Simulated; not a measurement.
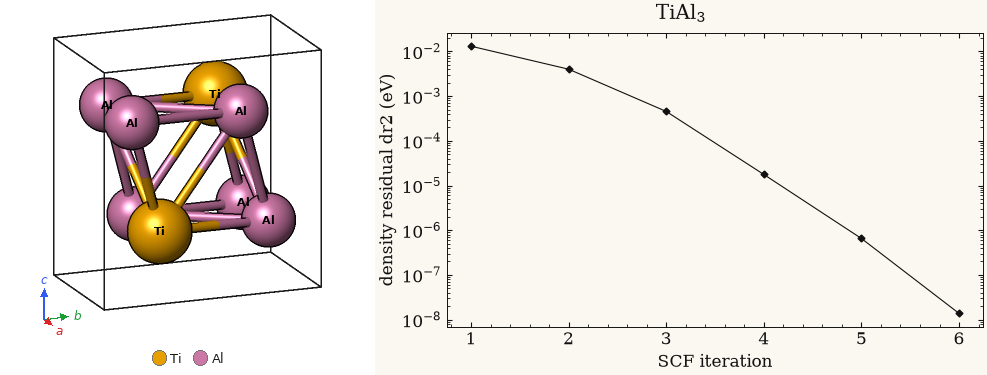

Beside the plot: the structure in its conventional cell.

The plot shows the SCF iterations of a calculation: density residual dr2. The starting density is a sum of atomic densities corrected by a trained network.

TiAl3 (8 atoms in the cell), run with an electronic-structure code.

```
crystal:
  lattice:
    - [5.472404629, -2.84e-08, 0.0]
    - [-2.73620229, 4.7392414427, 0.0]
    - [0.0, 0.0, 4.6059167352]
  atoms:
    - { symbol: Ti, position: [0.3333333333, 0.6666666667, 0.75] }
    - { symbol: Ti, position: [0.6666666667, 0.3333333333, 0.25] }
    - { symbol: Al, position: [0.8341940258, 0.6683880517, 0.75] }
    - { symbol: Al, position: [0.1658059742, 0.3316119483, 0.25] }
    - { symbol: Al, position: [0.3316119483, 0.1658059742, 0.75] }
    - { symbol: Al, position: [0.6683880517, 0.8341940258, 0.25] }
    - { symbol: Al, position: [0.1658059742, 0.8341940258, 0.25] }
    - { symbol: Al, position: [0.8341940258, 0.1658059742, 0.75] }
basis:
  ecutwfc: 420
  ecutrho_ratio: 2
kpoints:
  mp_grid: { grid: [12, 12, 8] }
hamiltonian:
  xc: pbe
scf:
  occupations: { method: gaussian, width: 0.1 }
  max_iter: 75
output:
  forces: true
  eigenvalues: true
  stress: true
```

Launched with:
```bash
dft run input.yaml --threads 4 --pin off --max-ram 8192MiB --backend cpu --events-out ev --progress --plain --runs-dir out
```

### How did this run end?

It converged, after 6 iterations. The residual falls at every step. From the first spectrum the program read the system as a metal and chose the Kerker preconditioner.

### Is anything amiss with this input?

The input holds an odd setting (a density cutoff under four times that of the waves). The SCF closed; whether the result suffers can't be told from this run alone.

Cost: the run behind this (8 atoms in its input) took 6.9 s on 4 threads of AMD EPYC 7R43 (Zen 3), with a peak memory of 0.68 GiB. The host was shared with other jobs. The program was a development build.
